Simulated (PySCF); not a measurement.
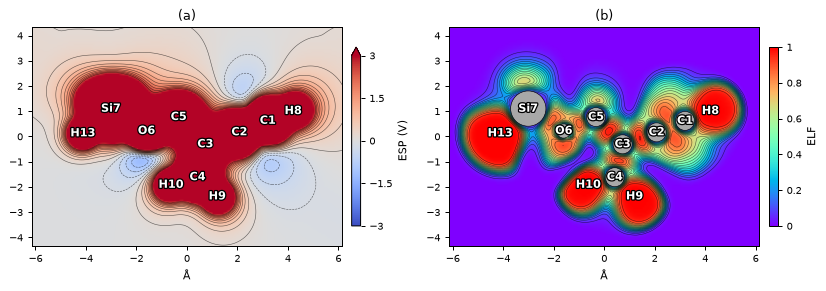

Figure. C₅H₈OSi (SMILES C#CC(=C)CO[SiH3]). (a) molecular electrostatic potential; (b) ELF on the plane of atoms C2, C3 and C5. Grey discs cover the atomic cores in the ELF map.

Geometry: PBE0-D3(BJ)/def2-SVP.

All numbers below come from PBE0/pcSseg-1, SCF density, gas phase, non-relativistic in PySCF 2.14.0.

```xyz
15

C    -2.8301    2.0541   -1.3834
C    -2.1215    1.2582   -0.8020
C    -1.2349    0.3572   -0.1348
C    -1.6606   -0.7506    0.4888
C     0.2234    0.7447   -0.1828
O     1.0127   -0.1874    0.4915
Si    2.6799   -0.1739    0.4931
H    -3.4708    2.7485   -1.8947
H    -2.7200   -1.0112    0.5111
H    -0.9370   -1.4018    0.9821
H     0.3302    1.7554    0.2593
H     0.5223    0.8373   -1.2466
H     3.1027   -1.3714    1.2658
H     3.2040   -0.2380   -0.9071
H     3.2036    1.0713    1.1363
```

What does the map show?

Answer. The plane passes through C, O, Si and H nuclei.
C–C (1.21 Å): the ELF peaks at about 0.85 between the atoms (a short, multiple covalent bond).
C–O (1.40 Å): the ELF peaks at about 0.85 between the atoms, as expected for a polar covalent bond.
Si–O (1.67 Å): the ELF peaks at about 0.85 between the atoms: a shared but strongly polarised pair.
C–H (1.07 Å): the ELF climbs to about 1 towards the hydrogen, as it does in any bond to H; a covalent bond by its length.
C–C (1.34 Å): the ELF peaks at about 0.90 between the atoms (a multiple bond).
The ELF also peaks beside O6, away from the bonds: lone-pair regions.
Outside the dense part of the molecule the potential is most negative (−1.2 V) near O6.

Run time: the PBE0/pcSseg-1 NMR shielding run behind this (15 atoms in its input) took 78 s (wall time) on one thread of Intel Xeon at 2.5 GHz, with a peak memory of 0.77 GiB. The host was shared with other jobs, which can slow a run.
